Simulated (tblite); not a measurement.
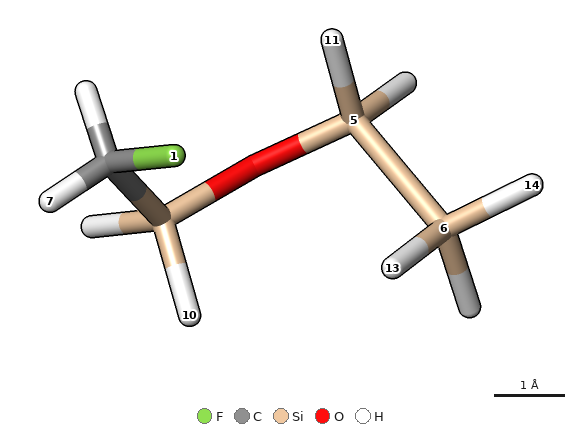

Starting structure of CH₉FOSi₃. A stick model, seen from a free direction.

These are results of GFN2-xTB geometry optimisation, gas phase (tblite 0.8.0), not measurements.

```xyz
15

F    -1.9331   -0.0441   -1.2471
C    -2.4053    0.5714   -0.1241
Si   -0.9594    1.1903    0.8748
O     0.1182    0.0293    1.3201
Si    0.9661   -1.2359    0.6543
Si    2.3042   -0.5415   -1.1125
H    -3.0677    1.3790   -0.4259
H    -2.9796   -0.1660    0.4456
H    -1.4569    1.8603    2.1029
H    -0.2264    2.2214    0.1073
H    -0.0088   -2.2625    0.1889
H     1.7988   -1.8631    1.7070
H     1.4925    0.1209   -2.1585
H     3.0288   -1.6978   -1.7198
H     3.3241    0.4462   -0.6348
```

Where does the relaxation end?

Answer. Over 71 geometry steps the energy falls by 24.5 kJ/mol. H9 moves most after the best rigid fit: 0.42 Å. By element the largest moves are H 0.42 Å, F 0.26 Å, O 0.21 Å, Si 0.12 Å, C 0.05 Å. Some distances before and after: C2–Si3 1.863 → 1.917 Å, Si3–O4 1.645 → 1.607 Å, Si6–H15 1.498 → 1.471 Å, Si5–H11 1.490 → 1.469 Å. Among the angles between lasting bonds that change: Si3–O4–Si5 139.7° → 154.3°, H9–Si3–H10 106.3° → 115.4°, O4–Si5–H12 108.9° → 100.5°.

The structure at the end:

```xyz
15

F    -1.8543    0.1809   -1.3602
C    -2.3752    0.6029   -0.1483
Si   -0.9643    1.2548    0.9731
O     0.1455    0.1028    1.1252
Si    0.9917   -1.2147    0.6236
Si    2.3018   -0.6156   -1.1733
H    -3.1213    1.3641   -0.3853
H    -2.8898   -0.2630    0.2768
H    -1.5041    1.4993    2.3068
H    -0.3342    2.4049    0.3307
H    -0.0103   -2.2563    0.3627
H     1.6840   -1.5768    1.8665
H     1.5688   -0.0493   -2.3096
H     3.0174   -1.7956   -1.6770
H     3.3398    0.3697   -0.8335
```

After the run, drawn alike:

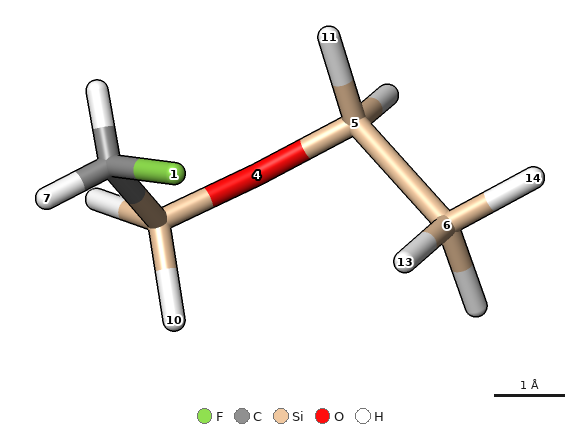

The GFN2-xTB geometry optimisation behind this (15 atoms in its input) took 0.48 s of wall time on one thread of Arm Neoverse V1, with a peak memory of 0.18 GiB. The host was shared with other jobs, which can slow a run.
